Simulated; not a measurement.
## Geometry relaxation of C13H28MoO3 (charge +1) (part 2 of 2)

Continued. System: C13H28MoO3 (Mo(CH)(OtBu)3), charge +1, multiplicity 2. Method: UKS PBE-D4/def2-SVP. The geometry: PBE-D4/def2-SVP start.

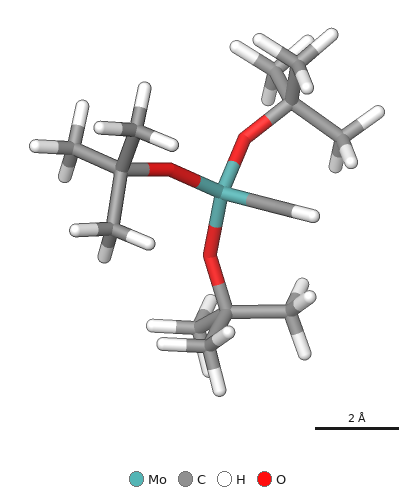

*The geometry at step 11 of the log (stick view, seen at a tilt).*

## Log, continued
```
relax step  21: F+E_penalty+E_count = -21892.55299846 eV  Δ(F+E_penalty+E_count) = -1.080e-3 eV  max|allowed force component| = 2.463e-2 eV/Å  Δτ_max = 0.0809 Å  (30 SCF iters, accepted)
Total energy: -21892.55307780 eV, -804.5364863036 hartree
Atom 0 at     0.002342     0.233721     0.270340 Å, force    -0.010524     0.019792    -0.002145 eV/Å
Atom 1 at     0.298871     0.035769     2.054145 Å, force     0.000682    -0.001761     0.010184 eV/Å
Atom 2 at     0.472651    -0.055063     3.140537 Å, force     0.000071     0.000592    -0.001316 eV/Å
Atom 3 at     1.490379     1.028608    -0.447561 Å, force     0.000081    -0.000157     0.002401 eV/Å
Atom 4 at     2.841602     1.515003    -0.101160 Å, force    -0.011645     0.003659     0.002945 eV/Å
Atom 5 at     3.592761     0.358641     0.558351 Å, force     0.006503     0.002276    -0.003837 eV/Å
Atom 6 at     3.467434     1.923108    -1.435314 Å, force     0.005338    -0.005519    -0.002013 eV/Å
Atom 7 at     2.665295     2.704695     0.843117 Å, force     0.001090    -0.009521    -0.005792 eV/Å
Atom 8 at     4.619260     0.675238     0.828254 Å, force    -0.003365    -0.003648     0.000182 eV/Å
Atom 9 at     3.082896     0.038093     1.491011 Å, force     0.001590     0.001818    -0.003315 eV/Å
Atom 10 at     3.669412    -0.508275    -0.127543 Å, force    -0.000258     0.005725     0.005188 eV/Å
Atom 11 at     3.528782     1.058084    -2.124182 Å, force    -0.000314     0.005964     0.005800 eV/Å
Atom 12 at     4.493247     2.305464    -1.265636 Å, force    -0.003762    -0.000839    -0.002096 eV/Å
Atom 13 at     2.875008     2.723078    -1.920145 Å, force     0.000801    -0.002830     0.003366 eV/Å
Atom 14 at     2.154451     2.396539     1.777564 Å, force     0.002678     0.002811    -0.003319 eV/Å
Atom 15 at     2.077371     3.509477     0.359673 Å, force     0.002389    -0.000868     0.002031 eV/Å
Atom 16 at     3.656219     3.118201     1.115932 Å, force    -0.004861     0.000558    -0.000135 eV/Å
Atom 17 at    -1.491225     1.295785     0.219035 Å, force     0.005457    -0.021822    -0.019538 eV/Å
Atom 18 at    -2.878598     1.509562    -0.205343 Å, force     0.010140     0.012158     0.010000 eV/Å
Atom 19 at    -3.403105     2.630399     0.700006 Å, force     0.005165    -0.020521    -0.005409 eV/Å
Atom 20 at    -2.814463     1.944815    -1.675637 Å, force     0.014243    -0.006374     0.011122 eV/Å
Atom 21 at    -3.636796     0.196566    -0.014591 Å, force     0.006186     0.006912    -0.000659 eV/Å
Atom 22 at    -4.451562     2.855384     0.421145 Å, force     0.004239     0.008256     0.007291 eV/Å
Atom 23 at    -3.382329     2.320802     1.763151 Å, force    -0.001378     0.005976    -0.015729 eV/Å
Atom 24 at    -2.801407     3.551798     0.579414 Å, force    -0.010101    -0.010137     0.002194 eV/Å
Atom 25 at    -2.204653     2.861983    -1.792214 Å, force    -0.011860    -0.015569    -0.001894 eV/Å
Atom 26 at    -3.839630     2.159963    -2.036381 Å, force     0.003776     0.001782     0.001934 eV/Å
Atom 27 at    -2.389465     1.140615    -2.309989 Å, force    -0.004657     0.014591     0.008265 eV/Å
Atom 28 at    -3.613637    -0.121905     1.046879 Å, force    -0.002030    -0.000810    -0.017856 eV/Å
Atom 29 at    -3.206629    -0.608124    -0.645391 Å, force    -0.004554     0.011988     0.012387 eV/Å
Atom 30 at    -4.696105     0.328364    -0.309568 Å, force     0.003282    -0.003980     0.000967 eV/Å
Atom 31 at    -0.144196    -1.447650    -0.437259 Å, force    -0.009753     0.002241    -0.005409 eV/Å
Atom 32 at    -0.036565    -2.886529    -0.119099 Å, force    -0.006618    -0.019834     0.004816 eV/Å
Atom 33 at     1.316291    -3.103485     0.560504 Å, force    -0.003016     0.011404    -0.005812 eV/Å
Atom 34 at    -1.208532    -3.231139     0.802085 Å, force     0.015914     0.019231    -0.005256 eV/Å
Atom 35 at    -0.125797    -3.602831    -1.468120 Å, force     0.009167     0.020342     0.009282 eV/Å
Atom 36 at     1.448924    -4.174980     0.806953 Å, force     0.004871     0.002144     0.000464 eV/Å
Atom 37 at     2.149023    -2.796324    -0.103712 Å, force    -0.021575    -0.007631     0.017092 eV/Å
Atom 38 at     1.377818    -2.528078     1.508691 Å, force    -0.002128    -0.012491    -0.024630 eV/Å
Atom 39 at    -1.157332    -2.644818     1.742469 Å, force    -0.002122    -0.014186    -0.024483 eV/Å
Atom 40 at    -1.176381    -4.306502     1.066465 Å, force     0.001318     0.004548    -0.002012 eV/Å
Atom 41 at    -2.177620    -3.030422     0.303214 Å, force     0.014550    -0.000207     0.009125 eV/Å
Atom 42 at     0.699998    -3.288871    -2.136967 Å, force    -0.022935    -0.009837     0.016626 eV/Å
Atom 43 at    -1.090887    -3.387179    -1.967523 Å, force     0.016467     0.000412     0.010674 eV/Å
Atom 44 at    -0.053069    -4.697597    -1.315634 Å, force     0.001457     0.003365    -0.001681 eV/Å
Dipole moment:    -0.201854    -0.046396     0.198839 e Å
Checks for a lower state left out: stability, starts, cluster_reference, orbital_swaps, neighbouring_geometries, increment
```

## Trajectory as extended XYZ (Å, eV, eV/Å), 5 of the 21 frames kept, from step=1 to step=21
```
45
Properties=species:S:1:pos:R:3:forces:R:3 step=1 energy=-21892.02387
Mo    0.0266    0.0190   -0.2920    0.1388   0.1194  -4.5847
C    -0.0705   -0.0038    1.4514   -0.2186   0.0217   2.4837
H    -0.1322   -0.0181    2.5528   -0.0368   0.0192   0.0474
O     1.6065    0.9405   -0.7379   -0.9069  -0.7196   0.5324
C     2.6938    1.6072   -0.0602    0.5469   0.3776   0.2607
C     3.4085    0.5941    0.8422    0.0428  -0.0829  -0.2456
C     3.6239    2.1137   -1.1707    0.0391  -0.0255  -0.1521
C     2.1221    2.7711    0.7586   -0.1856  -0.0076  -0.1200
H     4.2684    1.0625    1.3629   -0.0784  -0.0186  -0.0351
H     2.7043    0.2017    1.6033   -0.0641  -0.0138   0.1021
H     3.7846   -0.2586    0.2415    0.0267  -0.0075   0.0464
H     3.9932    1.2650   -1.7798    0.0203   0.0215   0.0167
H     4.4973    2.6464   -0.7428   -0.0736  -0.0417   0.0187
H     3.0805    2.8097   -1.8402    0.0162   0.0075   0.0290
H     1.4110    2.3867    1.5174    0.0346   0.0447   0.0538
H     1.5802    3.4772    0.0974    0.0266   0.0344   0.0299
H     2.9291    3.3267    1.2782   -0.0265  -0.0678  -0.0490
O    -1.5109    0.9112   -0.9110    1.0623  -0.5300   1.4398
C    -2.7107    1.5008   -0.3648   -0.7835   0.1877   0.0324
C    -2.3194    2.6054    0.6237    0.1772   0.1561  -0.2650
C    -3.4714    2.0771   -1.5665   -0.1054   0.1206  -0.1823
C    -3.5221    0.3989    0.3285    0.0310  -0.1042  -0.2496
H    -3.2196    3.0917    1.0513    0.0273  -0.0630  -0.0827
H    -1.7199    2.1786    1.4528    0.0531  -0.0800   0.0714
H    -1.7101    3.3800    0.1155   -0.0066   0.0304   0.0751
H    -2.8548    2.8404   -2.0815   -0.0276   0.0023   0.0337
H    -4.4207    2.5506   -1.2434    0.0750  -0.0440   0.0186
H    -3.7077    1.2748   -2.2934   -0.0199   0.0069   0.0453
H    -2.9365   -0.0354    1.1639    0.0524  -0.0223   0.0664
H    -3.7613   -0.4117   -0.3893   -0.0361  -0.0187   0.0619
H    -4.4735    0.7992    0.7342    0.0765   0.0183  -0.0601
O     0.0730   -1.7768   -0.8547    0.1560   1.0712   0.6470
C     0.0601   -3.0923   -0.2584   -0.0669  -0.6645   0.2177
C     1.2924   -3.2350    0.6433    0.1033   0.0201  -0.2413
C    -1.2356   -3.2584    0.5446   -0.0804   0.1649  -0.1144
C     0.1146   -4.0783   -1.4328    0.0462  -0.0193  -0.1626
H     1.3355   -4.2437    1.1019   -0.0267   0.0743  -0.0336
H     2.2197   -3.0770    0.0564    0.0209  -0.0208   0.0454
H     1.2584   -2.4789    1.4534   -0.0250   0.0586   0.1019
H    -1.2784   -2.5035    1.3553   -0.0205  -0.0538   0.0526
H    -1.2957   -4.2687    0.9979    0.0416   0.0577  -0.0438
H    -2.1174   -3.1157   -0.1122   -0.0176  -0.0434   0.0252
H     1.0344   -3.9161   -2.0290   -0.0071  -0.0286   0.0145
H    -0.7594   -3.9325   -2.0981    0.0021  -0.0194   0.0272
H     0.1101   -5.1260   -1.0699   -0.0025   0.0817   0.0251
45
Properties=species:S:1:pos:R:3:forces:R:3 step=6 energy=-21892.48875
Mo    0.0146    0.0242   -0.1317    0.0720  -0.0196   0.0342
C     0.0519   -0.0490    1.6845   -0.0048   0.0215  -0.0565
H     0.0474   -0.0768    2.7890    0.0028  -0.0071  -0.0366
O     1.5407    0.8997   -0.6653    0.0374   0.0504   0.0628
C     2.7307    1.5829   -0.0996   -0.1110  -0.0545  -0.0797
C     3.4462    0.5851    0.8095    0.0221   0.0098   0.0231
C     3.5752    1.9636   -1.3166    0.0511  -0.0090   0.0114
C     2.2275    2.8091    0.6605    0.0262   0.0136   0.0419
H     4.3513    1.0503    1.2493   -0.0249  -0.0147  -0.0154
H     2.7881    0.2724    1.6474    0.0125   0.0070  -0.0168
H     3.7604   -0.3141    0.2429   -0.0056   0.0114   0.0059
H     3.8750    1.0618   -1.8864   -0.0078   0.0238   0.0133
H     4.4956    2.4873   -0.9852   -0.0492  -0.0288  -0.0162
H     3.0152    2.6403   -1.9907   -0.0048  -0.0032   0.0049
H     1.5672    2.5103    1.5005    0.0123   0.0087  -0.0132
H     1.6710    3.4914   -0.0122    0.0029  -0.0087   0.0007
H     3.0843    3.3696    1.0854   -0.0220  -0.0117  -0.0085
O    -1.5084    1.0005   -0.3831   -0.1190   0.1115   0.0983
C    -2.8433    1.5938   -0.2143    0.1395  -0.0446  -0.2027
C    -2.6424    2.7824    0.7341   -0.1053  -0.0168   0.0947
C    -3.2882    2.0410   -1.6200   -0.1344   0.0159   0.1345
C    -3.7466    0.5070    0.3672   -0.0812   0.0223   0.1035
H    -3.6209    3.2840    0.9075    0.1466  -0.0688  -0.0313
H    -2.2478    2.4400    1.7168   -0.0585   0.0379  -0.1411
H    -1.9415    3.5232    0.3010   -0.0238  -0.0208   0.0123
H    -2.5786    2.7774   -2.0474   -0.0321  -0.0276   0.0342
H    -4.2911    2.5207   -1.5428    0.1913  -0.0852  -0.0323
H    -3.3693    1.1738   -2.3079    0.0079   0.0574   0.0704
H    -3.3576    0.1533    1.3479   -0.0479   0.0424  -0.1262
H    -3.8290   -0.3568   -0.3243    0.0115   0.0421   0.0389
H    -4.7684    0.9153    0.5292    0.1309  -0.0573  -0.0262
O     0.1586   -1.7278   -0.6478   -0.0388  -0.1246   0.0644
C     0.1284   -3.1490   -0.2330    0.0098   0.1260  -0.1113
C     1.3249   -3.3480    0.6987    0.0008  -0.0279   0.0381
C    -1.2084   -3.3899    0.4653   -0.0050  -0.0310   0.0455
C     0.2629   -3.9549   -1.5283    0.0223  -0.0380   0.0379
H     1.3681   -4.4025    1.0400    0.0015   0.0478  -0.0170
H     2.2755   -3.1108    0.1808   -0.0214  -0.0078   0.0111
H     1.2322   -2.6993    1.5960   -0.0010  -0.0263  -0.0347
H    -1.3046   -2.7481    1.3654    0.0000  -0.0236  -0.0286
H    -1.2794   -4.4481    0.7895   -0.0003   0.0400  -0.0119
H    -2.0567   -3.1852   -0.2183    0.0150   0.0001   0.0075
H     1.2095   -3.7098   -2.0497   -0.0299  -0.0101   0.0195
H    -0.5847   -3.7509   -2.2115    0.0093   0.0041   0.0146
H     0.2646   -5.0395   -1.2923    0.0032   0.0739  -0.0172
45
Properties=species:S:1:pos:R:3:forces:R:3 step=11 energy=-21892.52811
Mo    0.0281    0.1109    0.1237    0.0054  -0.0611   0.0168
C     0.2494   -0.0281    1.9251   -0.0083  -0.0224  -0.0429
H     0.3607   -0.0966    3.0223    0.0008   0.0097  -0.0367
O     1.5334    0.9223   -0.5459   -0.1215  -0.0469  -0.0022
C     2.7986    1.5479   -0.1222    0.0103  -0.0183  -0.0001
C     3.5716    0.5147    0.6990    0.0347   0.0290  -0.0211
C     3.5134    1.9032   -1.4276    0.0407   0.0102   0.0089
C     2.4359    2.7882    0.6956    0.0351   0.0285   0.0024
H     4.5386    0.9396    1.0343   -0.0164  -0.0118  -0.0052
H     2.9998    0.2236    1.6047   -0.0021   0.0014  -0.0044
H     3.7835   -0.3924    0.0979   -0.0073   0.0208   0.0117
H     3.7132    0.9946   -2.0296   -0.0085   0.0221   0.0200
H     4.4833    2.3913   -1.2026   -0.0301  -0.0138  -0.0120
H     2.9036    2.6035   -2.0322    0.0152  -0.0160   0.0199
H     1.8680    2.5108    1.6069    0.0069  -0.0031  -0.0119
H     1.8300    3.4955    0.0938    0.0204  -0.0218   0.0146
H     3.3584    3.3122    1.0161   -0.0169  -0.0022  -0.0036
O    -1.4628    1.1640    0.0201   -0.0844   0.0183   0.0265
C    -2.8604    1.5668   -0.1464   -0.0196   0.0977   0.0028
C    -3.0334    2.8030    0.7584   -0.1200  -0.0732  -0.0823
C    -3.0324    1.9156   -1.6350   -0.0859  -0.0240  -0.0371
C    -3.7426    0.3912    0.2798   -0.0696  -0.0554  -0.0305
H    -4.0789    3.1786    0.6650    0.2080  -0.0704   0.0122
H    -2.8489    2.5456    1.8224   -0.0170  -0.0033  -0.0951
H    -2.3388    3.6140    0.4587   -0.0579  -0.0530   0.0043
H    -2.3344    2.7243   -1.9337   -0.0599  -0.0480   0.0042
H    -4.0758    2.2679   -1.8073    0.2124  -0.0643   0.0327
H    -2.8571    1.0239   -2.2791   -0.0264   0.1467   0.1233
H    -3.5599    0.1287    1.3433   -0.0185  -0.0026  -0.0846
H    -3.5528   -0.5034   -0.3571   -0.0253   0.1502   0.1160
H    -4.8173    0.6642    0.1725    0.2062  -0.0388   0.0133
O    -0.0339   -1.6019   -0.5254   -0.0022   0.1400   0.0227
C     0.0310   -3.0380   -0.2027   -0.0015   0.0067   0.0031
C     1.2374   -3.2457    0.7144   -0.0087  -0.0360  -0.0309
C    -1.2893   -3.3958    0.4814    0.0091  -0.0236  -0.0084
C     0.1991   -3.7454   -1.5488    0.0170  -0.0262   0.0086
H     1.3315   -4.3171    0.9808    0.0017   0.0169  -0.0004
H     2.1753   -2.9305    0.2154   -0.0128  -0.0031   0.0020
H     1.1176   -2.6710    1.6557   -0.0043   0.0084   0.0123
H    -1.4107   -2.8289    1.4259   -0.0003   0.0069   0.0081
H    -1.3073   -4.4768    0.7244   -0.0035   0.0109   0.0021
H    -2.1500   -3.1804   -0.1830    0.0166  -0.0050   0.0074
H     1.1329   -3.4225   -2.0500   -0.0198  -0.0069   0.0082
H    -0.6573   -3.5300   -2.2173    0.0090  -0.0026   0.0107
H     0.2498   -4.8416   -1.3918   -0.0010   0.0292  -0.0056
45
Properties=species:S:1:pos:R:3:forces:R:3 step=16 energy=-21892.54869
Mo    0.0093    0.2051    0.2400   -0.0311   0.0154  -0.0159
C     0.3052   -0.0028    2.0227    0.0040   0.0094   0.0117
H     0.4783   -0.0941    3.1090   -0.0023  -0.0046   0.0009
O     1.4965    1.0052   -0.4738    0.0028  -0.0045   0.0027
C     2.8330    1.5207   -0.1149   -0.0137   0.0183   0.0179
C     3.5796    0.4067    0.6187    0.0052   0.0079  -0.0030
C     3.4902    1.8719   -1.4498    0.0114   0.0023  -0.0098
C     2.6161    2.7528    0.7662    0.0136  -0.0245  -0.0161
H     4.5928    0.7504    0.9052   -0.0052  -0.0018  -0.0032
H     3.0463    0.1211    1.5494   -0.0011  -0.0014   0.0004
H     3.6896   -0.4893   -0.0242   -0.0030   0.0087   0.0032
H     3.5814    0.9752   -2.0934   -0.0018   0.0074   0.0059
H     4.5062    2.2762   -1.2719   -0.0066  -0.0012  -0.0021
H     2.9010    2.6388   -1.9890    0.0031  -0.0028   0.0032
H     2.0842    2.4822    1.7004    0.0001  -0.0010   0.0019
H     2.0306    3.5247    0.2290    0.0055  -0.0061   0.0020
H     3.5933    3.1939    1.0453   -0.0037  -0.0005  -0.0010
O    -1.4755    1.2785    0.2050   -0.0661  -0.0062  -0.0128
C    -2.8806    1.5278   -0.1453    0.0523   0.0005   0.0161
C    -3.3020    2.7254    0.7160    0.0207  -0.0506  -0.0321
C    -2.8912    1.8654   -1.6429   -0.0058  -0.0043   0.0271
C    -3.6741    0.2603    0.1748    0.0225   0.0413  -0.0078
H    -4.3577    2.9772    0.4928    0.0077   0.0015  -0.0001
H    -3.2211    2.4838    1.7934   -0.0026  -0.0036  -0.0023
H    -2.6756    3.6116    0.4972   -0.0080  -0.0094  -0.0031
H    -2.2538    2.7453   -1.8561   -0.0074  -0.0037  -0.0014
H    -3.9282    2.1030   -1.9533    0.0115   0.0000   0.0005
H    -2.5402    1.0051   -2.2476   -0.0033   0.0079   0.0075
H    -3.5992    0.0093    1.2512    0.0003  -0.0038   0.0012
H    -3.3113   -0.5992   -0.4244    0.0002   0.0057   0.0028
H    -4.7437    0.4153   -0.0670    0.0046   0.0000  -0.0015
O    -0.1277   -1.4738   -0.4755    0.0020   0.0044   0.0083
C    -0.0210   -2.9161   -0.1728   -0.0039  -0.0037  -0.0072
C     1.2487   -3.1231    0.6535   -0.0140   0.0022  -0.0027
C    -1.2843   -3.2980    0.6001    0.0141   0.0042  -0.0010
C     0.0603   -3.6071   -1.5347   -0.0009   0.0026   0.0071
H     1.3723   -4.1962    0.8977    0.0000   0.0002  -0.0020
H     2.1462   -2.7911    0.0950   -0.0058  -0.0008  -0.0002
H     1.1903   -2.5642    1.6109    0.0008  -0.0007  -0.0044
H    -1.3531   -2.7282    1.5487    0.0003  -0.0018  -0.0015
H    -1.2623   -4.3772    0.8490   -0.0009  -0.0021  -0.0003
H    -2.1926   -3.1049   -0.0044    0.0079  -0.0008   0.0045
H     0.9518   -3.2678   -2.0971   -0.0051  -0.0003   0.0027
H    -0.8434   -3.3966   -2.1391    0.0038  -0.0005   0.0055
H     0.1353   -4.7032   -1.3940   -0.0022   0.0007  -0.0013
45
Properties=species:S:1:pos:R:3:forces:R:3 step=21 energy=-21892.55300
Mo    0.0023    0.2337    0.2703   -0.0105   0.0198  -0.0021
C     0.2989    0.0358    2.0541    0.0007  -0.0018   0.0102
H     0.4727   -0.0551    3.1405    0.0001   0.0006  -0.0013
O     1.4904    1.0286   -0.4476    0.0001  -0.0002   0.0024
C     2.8416    1.5150   -0.1012   -0.0116   0.0037   0.0029
C     3.5928    0.3586    0.5584    0.0065   0.0023  -0.0038
C     3.4674    1.9231   -1.4353    0.0053  -0.0055  -0.0020
C     2.6653    2.7047    0.8431    0.0011  -0.0095  -0.0058
H     4.6193    0.6752    0.8283   -0.0034  -0.0036   0.0002
H     3.0829    0.0381    1.4910    0.0016   0.0018  -0.0033
H     3.6694   -0.5083   -0.1275   -0.0003   0.0057   0.0052
H     3.5288    1.0581   -2.1242   -0.0003   0.0060   0.0058
H     4.4932    2.3055   -1.2656   -0.0038  -0.0008  -0.0021
H     2.8750    2.7231   -1.9201    0.0008  -0.0028   0.0034
H     2.1545    2.3965    1.7776    0.0027   0.0028  -0.0033
H     2.0774    3.5095    0.3597    0.0024  -0.0009   0.0020
H     3.6562    3.1182    1.1159   -0.0049   0.0006  -0.0001
O    -1.4912    1.2958    0.2190    0.0055  -0.0218  -0.0195
C    -2.8786    1.5096   -0.2053    0.0101   0.0122   0.0100
C    -3.4031    2.6304    0.7000    0.0052  -0.0205  -0.0054
C    -2.8145    1.9448   -1.6756    0.0142  -0.0064   0.0111
C    -3.6368    0.1966   -0.0146    0.0062   0.0069  -0.0007
H    -4.4516    2.8554    0.4211    0.0042   0.0083   0.0073
H    -3.3823    2.3208    1.7632   -0.0014   0.0060  -0.0157
H    -2.8014    3.5518    0.5794   -0.0101  -0.0101   0.0022
H    -2.2047    2.8620   -1.7922   -0.0119  -0.0156  -0.0019
H    -3.8396    2.1600   -2.0364    0.0038   0.0018   0.0019
H    -2.3895    1.1406   -2.3100   -0.0047   0.0146   0.0083
H    -3.6136   -0.1219    1.0469   -0.0020  -0.0008  -0.0179
H    -3.2066   -0.6081   -0.6454   -0.0046   0.0120   0.0124
H    -4.6961    0.3284   -0.3096    0.0033  -0.0040   0.0010
O    -0.1442   -1.4477   -0.4373   -0.0098   0.0022  -0.0054
C    -0.0366   -2.8865   -0.1191   -0.0066  -0.0198   0.0048
C     1.3163   -3.1035    0.5605   -0.0030   0.0114  -0.0058
C    -1.2085   -3.2311    0.8021    0.0159   0.0192  -0.0053
C    -0.1258   -3.6028   -1.4681    0.0092   0.0203   0.0093
H     1.4489   -4.1750    0.8070    0.0049   0.0021   0.0005
H     2.1490   -2.7963   -0.1037   -0.0216  -0.0076   0.0171
H     1.3778   -2.5281    1.5087   -0.0021  -0.0125  -0.0246
H    -1.1573   -2.6448    1.7425   -0.0021  -0.0142  -0.0245
H    -1.1764   -4.3065    1.0665    0.0013   0.0045  -0.0020
H    -2.1776   -3.0304    0.3032    0.0146  -0.0002   0.0091
H     0.7000   -3.2889   -2.1370   -0.0229  -0.0098   0.0166
H    -1.0909   -3.3872   -1.9675    0.0165   0.0004   0.0107
H    -0.0531   -4.6976   -1.3156    0.0015   0.0034  -0.0017
```

## Results in brief

- outcome: converged
- total energy: −21892.5531 eV
- mean-field energy: −21891.2091 eV
- dispersion energy: −1.3440 eV
- ⟨S²⟩: 0.758
- HOMO (either spin): −9.79 eV
- LUMO (either spin): −9.05 eV
- largest force (length of the vector) at the end: 0.030 eV/Å
- hardware: 2 CPU threads and a GPU, shared host
- wall time: 1.9 min (CPU time 2.6 min)
- peak memory: 1.1 GiB

Hardware used: one NVIDIA H100 GPU, with 2 threads of AMD EPYC 7R13. The machine and GPU were shared with other jobs. The program was a development build.
